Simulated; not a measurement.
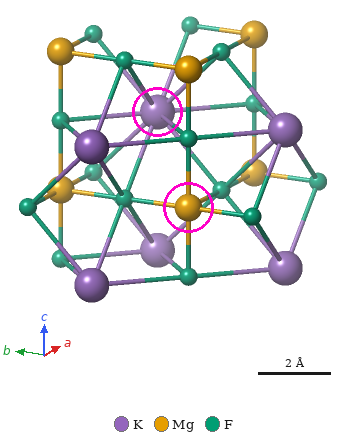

Perfect KMgF3. A ball-and-stick model of the atoms within 4.6 Å of one point, in a slice 5.0 Å thick across the line of sight, seen from a free direction.

Level of theory: DFT, PBEsol, PAW, plane waves. Settings: plane-wave cutoff 420 eV; k-point mesh 1 × 1 × 1; mesh shifted by (0.25, 0.25, 0.25); collinear spin. Fermi-Dirac smearing of 0.01 eV. The axes drawn are those of the host's conventional cell.

A potassium atom is replaced by titanium and a magnesium atom is replaced by potassium, the two sites 3.5 Å apart at the ringed places, in charge state 0. The supercell has 40 sites, and the atoms are relaxed at the host's cell.

**How do the neighbours respond?**

In the host the K atom has 12 F at 2.82 Å; the Ti atom ends with 6 F at 2.03 to 2.31 Å. In the host the Mg atom has 6 F at 2.00 Å; the K atom ends with 6 F at 2.25 to 2.50 Å. Of the host's atoms, a fluorine atom moves furthest from its site, by 0.97 Å. The Ti atom itself moves about 0.82 Å from where it was put, the exact value depending on how a shift of the host is counted. The K atom itself moves about 0.48 Å from where it was put, the exact value depending on how a shift of the host is counted. The cell's net moment is 2.00 μB.

The relaxed defect, seen from the same direction:

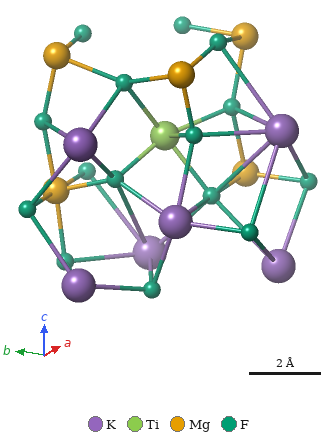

Limits of the set-up: the periodic images lie only 8.0 Å apart, so the values are limited by the cell's size.

A run of the PBEsol relaxation behind this (40 atoms in its input) needed 23 s (wall time) on one NVIDIA GB300 GPU, with 8 threads of Arm Neoverse V2. Command: `dft run in.yaml --threads 8 --pin off --max-ram 118750MiB --runs-dir r --events-out ev --progress --plain --backend cuda --devices 0,`. The machine was shared, and the program was a development build.
